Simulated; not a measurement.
CBCl₂ (SMILES Cl[B+][C]Cl) (charge +1)

```xyz
4

C     0.0000    0.0000   -0.7170
B     0.0000    0.0000    0.6843
Cl    0.0000    0.0000   -2.2908
Cl    0.0000    0.0000    2.3236
```

Geometry: B3LYP/6-31G*.

All numbers below come from isolated molecule in a Gaussian basis; Kohn-Sham density functional theory, functional PBE0.

What will maps of the electron density and electron localisation function show?

C–B (1.40 Å): ρ at the midpoint is about 1.8 e/Å³; the ELF peaks at about 0.90 between the atoms (localised, covalent bonding).
C–Cl (1.57 Å): the density is about 1.9 e/Å³ at the midpoint; the ELF peaks at about 0.90 between the atoms: a covalent bond.
B–Cl (1.64 Å): ρ is about 1.6 e/Å³ halfway; the ELF peaks at about 0.90 between the atoms, as expected for a short, strongly polar bond.

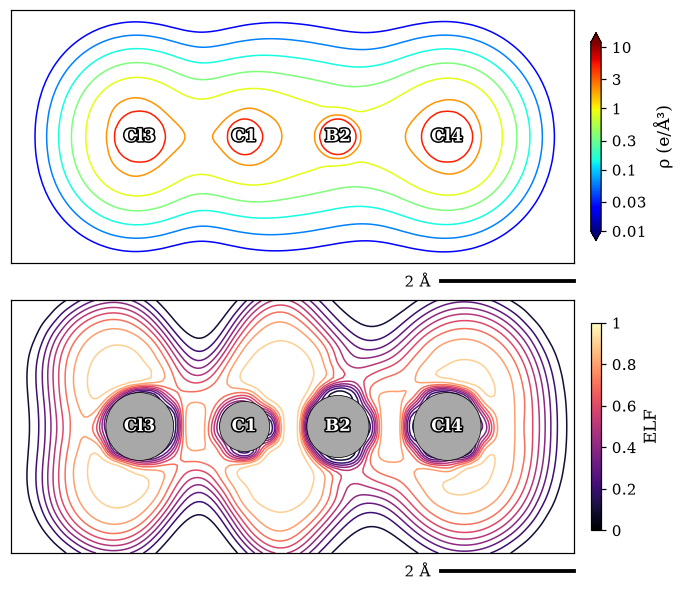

Computed electron density and electron localisation function on a plane that holds the molecular axis, in this order. Grey discs cover the atomic cores in the ELF map. 

Timing: the run behind this (4 atoms in its input) needed 3.3 s of wall time on one thread of Intel Xeon 6975P-C (Granite Rapids). The command was `dft run input.yaml --threads 1 --pin off --max-ram 2610MiB --events-out events.jsonl --progress --plain --runs-dir runs`. The host was shared, and the program was a development build.
